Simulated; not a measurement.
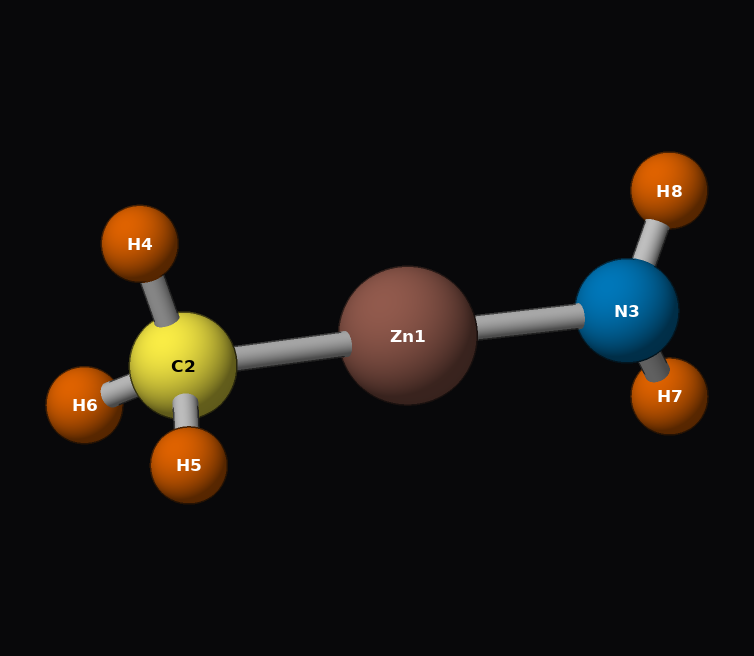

The questions are on Mulliken charges. The geometry was computed by an optimisation with PBE0-D4/def2-TZVP. Level of theory: RKS PBE0-D4/def2-TZVP.

Q: Which atom carries the highest charge (most positive or least negative)?

A: Zn1 (0.46 e).

Q: And the lowest?

A: N3 (−0.73 e).

Give the Mulliken charges atom by atom.

| atom | value (e) |
| --- | --- |
| Zn1 | 0.46 |
| C2 | −0.59 |
| N3 | −0.73 |
| H4 | 0.13 |
| H5 | 0.14 |
| H6 | 0.14 |
| H7 | 0.23 |
| H8 | 0.23 |

Mulliken values depend strongly on the basis set and can even reverse the polarity of a bond.

The PBE0-D4/def2-TZVP relaxation behind this (8 atoms in its input) took 7 s (wall time) on 8 threads of Arm Neoverse V1. The host was shared, and the program was a development build.
